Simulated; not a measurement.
# Thickness series of a TaC/MoSe2/HfN junction, part 5 of 6

How fast does the current through TaC/MoSe2/HfN fall with each added layer? The lower electrode is TaC rock salt(111), the upper one HfN rock salt(111); the barrier is MoSe2 2H layers (two layers in the relaxed core). In the first transport cell, after relaxation, the nearest pair of electrode and barrier is C–Se at 3.30 Å, at a slant, too long for a bond, at the lower face and Hf–Se at 2.66 Å, along the normal, at the upper one. A gap without bonds adds to the barrier. All share a net of side 3.3 Å, which strains the lower electrode by +4.2 %, the upper one by +3.0 % and the barrier by +0.0 %, against typed lattice constants near PBE's. The first steps treat the bulk electrodes alone.

PBE+D3(BJ) DFT, plane waves, PAW files (the session's first sound run).

So far, transmission at the Fermi level (a spin, zone mean): step 5 (T(E) of the junction) 0.00231; step 6 (conductance on a fine mesh, 36 atoms) 0.00241.

## 7. Conductance, atomic planes in the barrier 12, gap between the electrodes 27.66 Å

Level of this step: PBE DFT, plane waves, PAW files; ballistic transmission by layer matching between semi-infinite leads.

System of this step: TaC/MoSe2/HfN. The cell holds 42 atoms: 8 C, 7 Ta, 8 Se, 4 Mo, 8 Hf and 7 N. Cell: a = 3.300 Å, b = 3.300 Å, c = 76.145 Å, α = 90.0°, β = 90.0°, γ = 120.0°. Regions: left electrode, 15 atoms (8 C and 7 Ta); barrier, 12 atoms (8 Se and 4 Mo); right electrode, 15 atoms (8 Hf and 7 N). Vacuum lies along c.

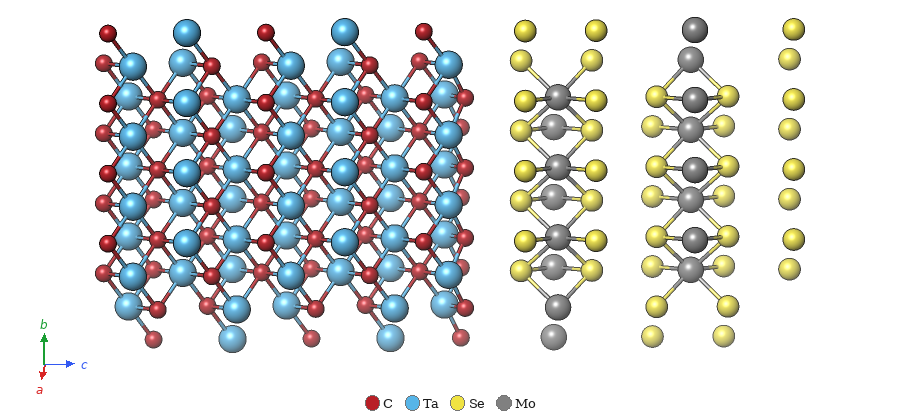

The cell of this step (carbon red, tantalum blue, selenium yellow, molybdenum grey, hafnium purple, nitrogen pink). Drawn is a stretch of 32 Å of the 62 Å that the atoms span along c, seen along the normal of the bc plane, with neighbouring cells across it. Bonds to atoms that aren't drawn are left out.

Barrier layers are added or taken out in the middle, and the relaxed faces stay.

File input.yaml:

```yaml
crystal:
  lattice:
    - [3.3, 0.0, 0.0]
    - [-1.65, 2.8578838325, 0.0]
    - [0.0, 0.0, 76.145148423]
  atoms:
    - { symbol: C, position: [0.66666667, 0.33333333, 0.0919296915] }
    - { symbol: Ta, position: [0.0, 0.0, 0.1081952051] }
    - { symbol: C, position: [0.33333333, 0.66666667, 0.1244607187] }
    - { symbol: Ta, position: [0.66666667, 0.33333333, 0.1407262323] }
    - { symbol: C, position: [0.0, 0.0, 0.1569917459] }
    - { symbol: Ta, position: [0.33333333, 0.66666667, 0.1732572595] }
    - { symbol: C, position: [0.66666667, 0.33333333, 0.1895227732] }
    - { symbol: Ta, position: [0.0, 0.0, 0.2057882868] }
    - { symbol: C, position: [0.33333333, 0.66666667, 0.2220538004] }
    - { symbol: Ta, position: [0.66666667, 0.33333333, 0.238319314] }
    - { symbol: C, position: [0.0, 0.0, 0.2545848276] }
    - { symbol: Ta, position: [0.33333333, 0.66666667, 0.2708503412] }
    - { symbol: C, position: [0.66666667, 0.33333333, 0.2871158549] }
    - { symbol: Ta, position: [0.0, 0.0, 0.3033813685] }
    - { symbol: C, position: [0.33333333, 0.66666667, 0.314385079] }
    - { symbol: Se, position: [0.66666667, 0.33333333, 0.3498276066] }
    - { symbol: Mo, position: [0.33333333, 0.66666667, 0.3718053273] }
    - { symbol: Se, position: [0.66666667, 0.33333333, 0.393603649] }
    - { symbol: Se, position: [0.33333333, 0.66666667, 0.4327818955] }
    - { symbol: Mo, position: [0.66666667, 0.33333333, 0.4547022814] }
    - { symbol: Se, position: [0.33333333, 0.66666667, 0.4768508661] }
    - { symbol: Se, position: [0.66666667, 0.33333333, 0.5157361844] }
    - { symbol: Mo, position: [0.33333333, 0.66666667, 0.5377139051] }
    - { symbol: Se, position: [0.66666667, 0.33333333, 0.5595122269] }
    - { symbol: Se, position: [0.33333333, 0.66666667, 0.5986904734] }
    - { symbol: Mo, position: [0.66666667, 0.33333333, 0.6206108592] }
    - { symbol: Se, position: [0.33333333, 0.66666667, 0.642759444] }
    - { symbol: Hf, position: [0.33333333, 0.66666667, 0.677674897] }
    - { symbol: "N", position: [0.66666667, 0.33333333, 0.6912534277] }
    - { symbol: Hf, position: [0.0, 0.0, 0.7079316493] }
    - { symbol: "N", position: [0.33333333, 0.66666667, 0.7246098709] }
    - { symbol: Hf, position: [0.66666667, 0.33333333, 0.7412880925] }
    - { symbol: "N", position: [0.0, 0.0, 0.7579663141] }
    - { symbol: Hf, position: [0.33333333, 0.66666667, 0.7746445357] }
    - { symbol: "N", position: [0.66666667, 0.33333333, 0.7913227573] }
    - { symbol: Hf, position: [0.0, 0.0, 0.8080009789] }
    - { symbol: "N", position: [0.33333333, 0.66666667, 0.8246792005] }
    - { symbol: Hf, position: [0.66666667, 0.33333333, 0.8413574221] }
    - { symbol: "N", position: [0.0, 0.0, 0.8580356437] }
    - { symbol: Hf, position: [0.33333333, 0.66666667, 0.8747138653] }
    - { symbol: "N", position: [0.66666667, 0.33333333, 0.8913920869] }
    - { symbol: Hf, position: [0.0, 0.0, 0.9080703085] }
kpoints:
  mp_grid: { grid: [12, 12, 1] }
scf:
  occupations: { method: fermi_dirac, width: 0.1 }
  max_iter: 150
hamiltonian:
  xc: pbe
output:
  transmission:
    kmesh: [30, 30]
    e_range: [-0.26, 0.27]
    de: 0.0375
    leads: [[6, 8], [34, 36]]
```

The run is started by

```console
dft run input.yaml --threads 4 --pin off --max-ram 12288MiB --backend cpu --events-out ev --progress --plain --runs-dir out
```

Numbers of over 12 decimals in the logs are rounded to 6 here.

Output:

```text
[...]
Crystal: 42 atoms, lattice volume = 718.126 Å³
Basis set: ecut = 420 eV, 14259 PW (Γ)
Bands: 330, of which v1, the nominal top of the filled ones, is band 275 counted from 1 (274 counted from 0)
Symmetry: 6 space group operations
[...]
k-points: 19 of 144 (time reversal used)
[...]
SCF iter   1: F=—  HF=-263600.630021 eV  |F-HF|=—  |Δ(HF+E_count)|=         —  Δρ=1.58e-2  dr2=5.87e2  ethr=1.77e-3  ⟨swp⟩=7.1  Hψ=26225  notcnv=0  defer=65
[...]
SCF iter  18: F=-263599.214220 eV  HF=-263599.214220 eV  |F-HF|=4.75e-8  |Δ(HF+E_count)|=   4.19e-9  Δρ=1.14e-6  dr2=5.53e-8  ethr=1.82e-11  ⟨swp⟩=2.3  Hψ=11226  notcnv=0
SCF 1 converged in 18 iterations: F = -263599.214220 eV  dr2 = 5.53e-8
[...]
transmission: 638 of 6370 steps passed
transmission: 1276 of 6370 steps passed
[...]
transmission: 6370 of 6370 steps passed
SCF converged after 18 iterations
Free energy (F): -263599.214220 eV
[...]
Internal energy: -263598.751248 eV  (E = F + TS)
E sigma→0 (E₀):  -263598.982734 eV
Entropy (-TS):   -0.462973 eV (-11.023 meV/atom)
Fermi energy:    13.626306 eV
[...]
--- Band table (eV; the first three rows and the last of 19) ---
  k-point 0: bands = [... 271 lower, 13.3948, 13.3948, 13.6050, 13.6050, 13.6950, 13.7132, 13.7590, 13.8058, ... 51 higher]
  k-point 1: bands = [... 271 lower, 13.2979, 13.4458, 13.5333, 13.5818, 13.6374, 13.7440, 13.8266, 13.8733, ... 51 higher]
  k-point 2: bands = [... 271 lower, 13.1743, 13.1937, 13.3558, 13.4171, 13.7882, 13.8012, 13.8073, 13.9387, ... 51 higher]
  k-point 18: bands = [... 271 lower, 13.6759, 13.9353, 14.0374, 14.0526, 14.0690, 14.0717, 14.1873, 14.3309, ... 51 higher]
--- Transmission ---
  basis      : 85 plane waves across, 70 finite elements along
  points     : 91, standing for a mesh of 30 x 30
[...]
filled         : 2.9 meV under the level at which it is neutral
    channels       : 1.386667e0 a spin
[...]
slowest decay  : 0.1274 /Å at (0.3333, 0.3333)
[...]
filled         : 10.6 meV under the level at which it is neutral
    channels       : 1.392222e0 a spin
[...]
slowest decay  : 0.2037 /Å at (0.3333, 0.3333)
  junction   : crystal 0 to crystal 1, 15.58 to 58.86 Å
    transmission   : 6.221350e-6 a spin
[...]
resistance     : 1.8583e2 Ω µm² beyond half of each lead's own
```

The job ended after 13 min (4 threads of Arm Neoverse V1, shared host; peak memory 6.2 GiB).

This step gave:

```
free energy                                         : -263599.2142 eV
Fermi energy                                        : 13.63 eV
transmission at the Fermi level (a spin, zone mean) : 6.22e-6
potential step in the upper lead                    : 36.4 meV
ballistic conductance of the upper lead             : 1.14e15 S/m²
junction conductance                                : 5.38e9 S/m²
error estimates by source, in the log's order       : 0.2, 0.2, 14.1, 100.3, 4.3 %
resistance-area product beyond the leads            : 185.8 Ω um²
```

One spin. Transmission, zone mean against energy, zero at the Fermi level:

```tsv
energy (eV)	transmission, zone mean
-0.260	2.6e-5
-0.223	3.1e-5
-0.185	2.0e-5
-0.147	8.7e-5
-0.110	7.3e-6
-0.072	6.7e-6
-0.035	6.2e-6
0.003	6.2e-6
0.040	5.4e-6
0.077	5.5e-6
0.115	5.4e-6
0.152	5.4e-6
0.190	5.9e-6
0.228	6.5e-6
0.265	7.0e-6
```

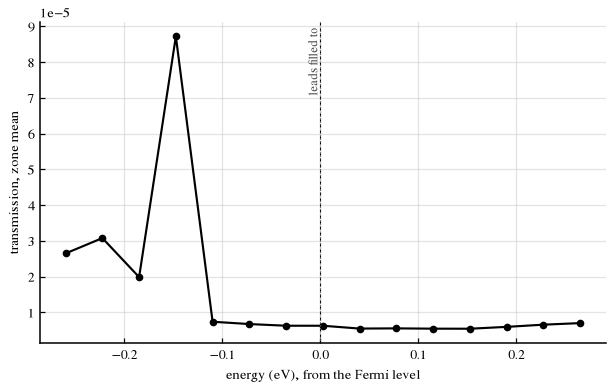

Transmission, zone mean, plotted against energy.

One spin. Open channels, zone mean against energy, zero at the Fermi level:

```tsv
energy (eV)	lower lead	upper lead
-0.260	1.29	1.26
-0.223	1.29	1.27
-0.185	1.35	1.31
-0.147	1.34	1.33
-0.110	1.36	1.35
-0.072	1.37	1.37
-0.035	1.38	1.38
0.003	1.39	1.39
0.040	1.4	1.39
0.077	1.42	1.39
0.115	1.42	1.41
0.152	1.46	1.43
0.190	1.47	1.43
0.228	1.47	1.45
0.265	1.51	1.45
```

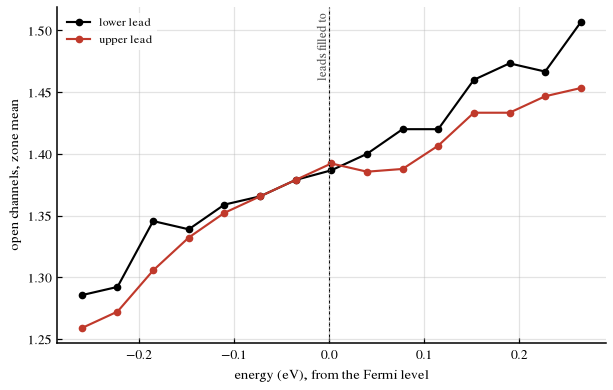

Open channels, zone mean against energy.

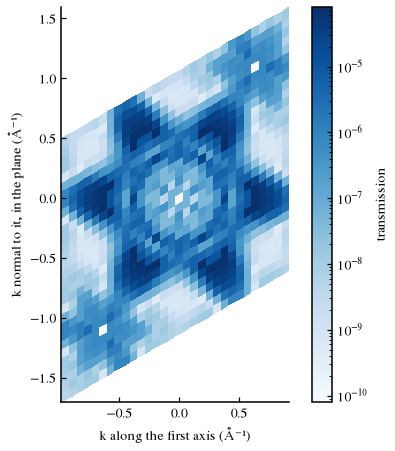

Transmission over k1 and k2. At 0.0025 eV from the Fermi level; zeros and values more than six decades under the largest are shown at that floor.

G = 5.4e9 S/m² (1/G = 186 Ω µm²), 0.0027 times the step before of this kind. The largest error estimate is 100 %, from the leads' potential steps. In the worse lead the potential repeats within 87 meV, which the program flags as too much for a lead, so G carries that doubt.

## 8. Fit against thickness

This step: Fit of the logarithm of the conductance against the barrier's thickness, from PBE DFT, plane waves, PAW files.

No new run: the transmissions are set side by side. Too few thicknesses, or no steady fall, allow no fit.

## 9. A check of the settings

This step: PBE DFT, plane waves, PAW files; ballistic transmission by layer matching between semi-infinite leads; changed: scf.initial_density.chi_scale = 0.0, crystal.symmetry = {"detect": false}.

System of this step: TaC/MoSe2/HfN. The cell holds 36 atoms: 8 C, 7 Ta, 4 Se, 2 Mo, 8 Hf and 7 N. Its edges and angles: a = 3.300 Å, b = 3.300 Å, c = 63.512 Å, α = 90.0°, β = 90.0°, γ = 120.0°. Regions: left electrode, 15 atoms (8 C and 7 Ta); barrier, 6 atoms (4 Se and 2 Mo); right electrode, 15 atoms (8 Hf and 7 N). Vacuum lies along c.

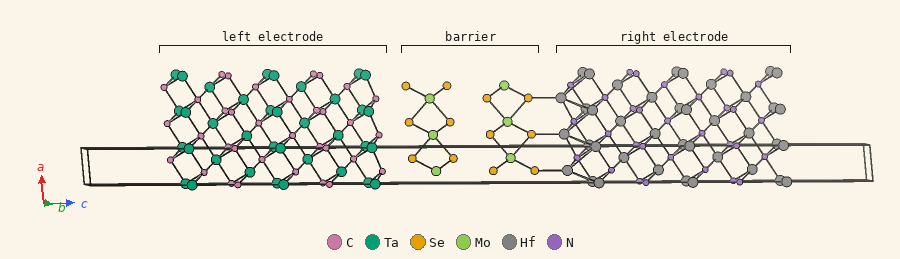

The cell of this step (carbon pink, tantalum teal, selenium orange, molybdenum green, hafnium grey, nitrogen purple). Bonds to atoms that aren't drawn are left out. 3×1×1 cells are drawn. Some periodic images of atoms are drawn too.

This run repeats an earlier one, its twin (the spectrum run, 6 atomic planes between the electrodes), with two settings changed (crystal.symmetry.detect, scf.initial_density.chi_scale; files written aside). It is meant to test whether the numerical route changes the result or only the time. Where the input is shown as a difference, that is against the step before, not the twin.

File input.yaml:

```yaml
crystal:
  lattice:
    - [3.3, 0.0, 0.0]
    - [-1.65, 2.8578838325, 0.0]
    - [0.0, 0.0, 63.5120151378]
  atoms:
    - { symbol: C, position: [0.66666667, 0.33333333, 0.1102153661] }
    - { symbol: Ta, position: [0.0, 0.0, 0.1297162424] }
    - { symbol: C, position: [0.33333333, 0.66666667, 0.1492171186] }
    - { symbol: Ta, position: [0.66666667, 0.33333333, 0.1687179949] }
    - { symbol: C, position: [0.0, 0.0, 0.1882188712] }
    - { symbol: Ta, position: [0.33333333, 0.66666667, 0.2077197474] }
    - { symbol: C, position: [0.66666667, 0.33333333, 0.2272206237] }
    - { symbol: Ta, position: [0.0, 0.0, 0.2467215] }
    - { symbol: C, position: [0.33333333, 0.66666667, 0.2662223762] }
    - { symbol: Ta, position: [0.66666667, 0.33333333, 0.2857232525] }
    - { symbol: C, position: [0.0, 0.0, 0.3052241288] }
    - { symbol: Ta, position: [0.33333333, 0.66666667, 0.324725005] }
    - { symbol: C, position: [0.66666667, 0.33333333, 0.3442258813] }
    - { symbol: Ta, position: [0.0, 0.0, 0.3637267576] }
    - { symbol: C, position: [0.33333333, 0.66666667, 0.3769192089] }
    - { symbol: Se, position: [0.66666667, 0.33333333, 0.4194115864] }
    - { symbol: Mo, position: [0.33333333, 0.66666667, 0.4457608811] }
    - { symbol: Se, position: [0.66666667, 0.33333333, 0.4718950928] }
    - { symbol: Se, position: [0.33333333, 0.66666667, 0.5188662586] }
    - { symbol: Mo, position: [0.66666667, 0.33333333, 0.545146814] }
    - { symbol: Se, position: [0.33333333, 0.66666667, 0.5717009592] }
    - { symbol: Hf, position: [0.33333333, 0.66666667, 0.6135614221] }
    - { symbol: "N", position: [0.66666667, 0.33333333, 0.6298408494] }
    - { symbol: Hf, position: [0.0, 0.0, 0.6498365252] }
    - { symbol: "N", position: [0.33333333, 0.66666667, 0.6698322009] }
    - { symbol: Hf, position: [0.66666667, 0.33333333, 0.6898278766] }
    - { symbol: "N", position: [0.0, 0.0, 0.7098235523] }
    - { symbol: Hf, position: [0.33333333, 0.66666667, 0.7298192281] }
    - { symbol: "N", position: [0.66666667, 0.33333333, 0.7498149038] }
    - { symbol: Hf, position: [0.0, 0.0, 0.7698105795] }
    - { symbol: "N", position: [0.33333333, 0.66666667, 0.7898062553] }
    - { symbol: Hf, position: [0.66666667, 0.33333333, 0.809801931] }
    - { symbol: "N", position: [0.0, 0.0, 0.8297976067] }
    - { symbol: Hf, position: [0.33333333, 0.66666667, 0.8497932824] }
    - { symbol: "N", position: [0.66666667, 0.33333333, 0.8697889582] }
    - { symbol: Hf, position: [0.0, 0.0, 0.8897846339] }
  symmetry: { detect: false }
kpoints:
  mp_grid: { grid: [12, 12, 1] }
scf:
  occupations: { method: fermi_dirac, width: 0.1 }
  max_iter: 150
  initial_density: { chi_scale: 0.0 }
hamiltonian:
  xc: pbe
output:
  transmission:
    kmesh: [12, 12]
    e_range: [-2.5, 2.5]
    de: 0.1
    leads: [[6, 8], [28, 30]]
  dos: { projected: true, e_range: [-6, 5], de: 0.05 }
  write_potential: true
  write_density: true
  volumetric_format: npy
```

Output:

```text
[...]
Crystal: 36 atoms, lattice volume = 598.983 Å³
Basis set: ecut = 420 eV, 11901 PW (Γ)
Bands: 275, of which v1, the nominal top of the filled ones, is band 229 counted from 1 (228 counted from 0)
Symmetry: 1 space group operations
k-points: 74 of 144 (time reversal used)
[...]
SCF iter   1: F=—  HF=-231843.122672 eV  |F-HF|=—  |Δ(HF+E_count)|=         —  Δρ=1.31e-1  dr2=1.04e3  ethr=3.10e-3  ⟨swp⟩=7.0  Hψ=82539  notcnv=0  defer=288
[...]
SCF iter  17: F=-231806.919610 eV  HF=-231806.919610 eV  |F-HF|=4.25e-9  |Δ(HF+E_count)|=  5.82e-11  Δρ=4.83e-7  dr2=6.58e-9  ethr=1.48e-11  ⟨swp⟩=1.9  Hψ=50501  notcnv=0
SCF 1 converged in 17 iterations: F = -231806.919610 eV  dr2 = 6.58e-9
[...]
transmission: 455 of 4514 steps passed
transmission: 906 of 4514 steps passed
[...]
transmission: 4514 of 4514 steps passed
WARN: The input density's exchange-correlation potential varies sharply where the density is thin. Do not read a vacuum level from v_tot or v_xc, or from such a field of the output density. On a cell that repeats whose density bears no net charge and no dipole along the vacuum's axis use v_es (v_loc + v_h of the components); under efield.dipole_correction with no amplitude use v_es + v_field, which holds any external [...]
SCF converged after 17 iterations
an eigenvalue changed by more than its tolerance at an iteration that met the thresholds in force, so the SCF went on 2 times: the last check was not made
the last check of whether an eigenvalue changes by more than its tolerance under the output density was not made (no_room)
Free energy (F): -231806.919610 eV
[...]
Internal energy: -231806.463855 eV  (E = F + TS)
E sigma→0 (E₀):  -231806.691732 eV
Entropy (-TS):   -0.455754 eV (-12.660 meV/atom)
Fermi energy:    13.768256 eV
[...]
--- Band table (eV; the first three rows and the last of 74) ---
  k-point 0: bands = [... 225 lower, 13.5366, 13.5366, 13.7306, 13.7467, 13.7467, 13.8550, 13.9007, 13.9476, ... 42 higher]
  k-point 1: bands = [... 225 lower, 13.4283, 13.5865, 13.6078, 13.7236, 13.7568, 13.8864, 13.9662, 14.0151, ... 42 higher]
  k-point 2: bands = [... 225 lower, 13.3077, 13.3163, 13.4888, 13.5711, 13.9348, 13.9430, 13.9489, 14.0805, ... 42 higher]
  k-point 73: bands = [... 225 lower, 13.1613, 13.5072, 13.5275, 13.6845, 13.9927, 14.2154, 14.2198, 14.8129, ... 42 higher]
--- Transmission ---
  basis      : 85 plane waves across, 61 finite elements along
  points     : 74, standing for a mesh of 12 x 12
[...]
channels       : 1.416667e0 a spin
[...]
slowest decay  : 0.1287 /Å at (0.3333, 0.3333)
[...]
channels       : 1.326389e0 a spin
[...]
slowest decay  : 0.2047 /Å at (0.3333, 0.3333)
  junction   : crystal 0 to crystal 1, 15.58 to 46.23 Å
    transmission   : 2.314306e-3 a spin
[...]
```

The job ended after 26 min (4 threads; peak memory 8.7 GiB).

Numbers from this step:

* free energy: -231806.9196 eV
* Fermi energy: 13.77 eV
* transmission at the Fermi level (a spin, zone mean): 0.002314
* channels of the lower lead: 1.417
* channels of the upper lead: 1.326
* potential step in the upper lead: 37 meV

One spin. Transmission, zone mean against energy, zero at the Fermi level:

```tsv
energy (eV)	transmission, zone mean
-2.500	0.00146
-2.400	0.0793
-2.000	7.3e-4
-1.500	0.0106
-1.000	0.00475
-0.500	0.0147
-0.300	0.0315
0.000	0.00231
0.500	0.00142
1.000	0.00456
1.500	0.118
2.000	0.121
2.100	0.270
2.500	0.211
```

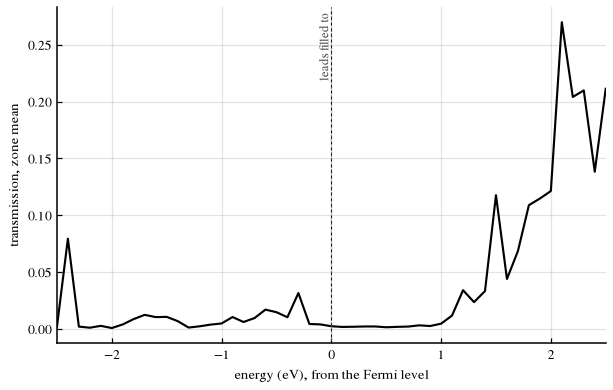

Transmission, zone mean, plotted against energy.

One spin. Table of open channels, zone mean by energy, zero at the Fermi level:

```tsv
energy (eV)	lower lead	upper lead
-2.50	0.75	0.271
-2.20	0.417	0.396
-1.90	0.312	0.521
-1.60	0.549	0.729
-1.30	0.944	0.729
-1.00	1.01	0.812
-0.70	1.18	1.10
-0.40	1.33	1.24
-0.10	1.41	1.28
0.00	1.42	1.33
0.10	1.38	1.34
0.40	1.62	1.54
0.70	1.71	1.71
1.00	1.81	1.83
1.30	1.81	1.71
1.60	2.01	1.88
1.90	2.49	1.92
2.20	2.45	2.19
2.50	2.62	2.69
```

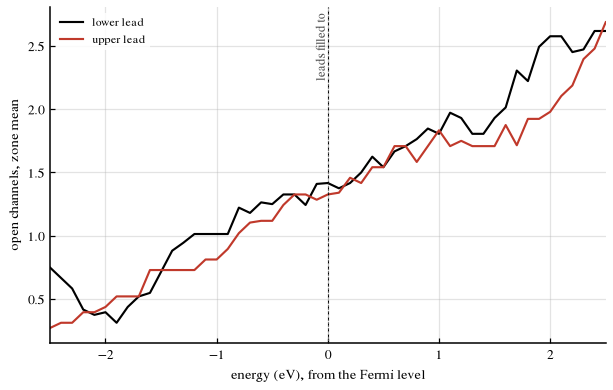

Open channels, zone mean against energy.

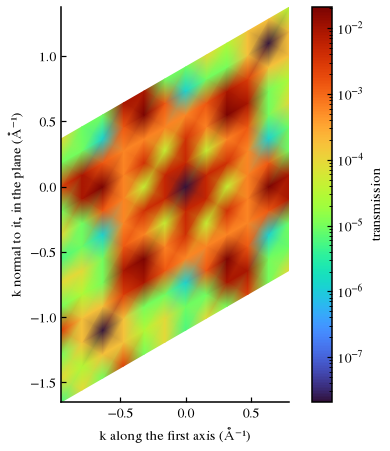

Transmission over k1 and k2. At 0.0000 eV from the Fermi level; zeros and values more than six decades under the largest are shown at that floor.

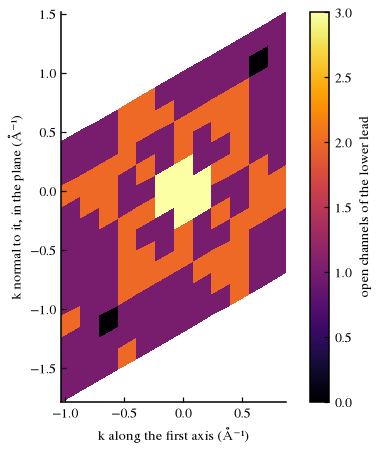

Open channels of the lower lead over k1 and k2. At 0.0000 eV from the Fermi level.

(Part 5 of 6 ends here.)

[Logs are printed without paths, hosts, clocks, repeated set-up lines and the standing remarks that a program may print on its own settings, such as how far it seeks lower states.]

[Hosts, paths, dates, database ids (printed as entryN), source tags and the programs' standing remarks are cut or masked in the printed files.]
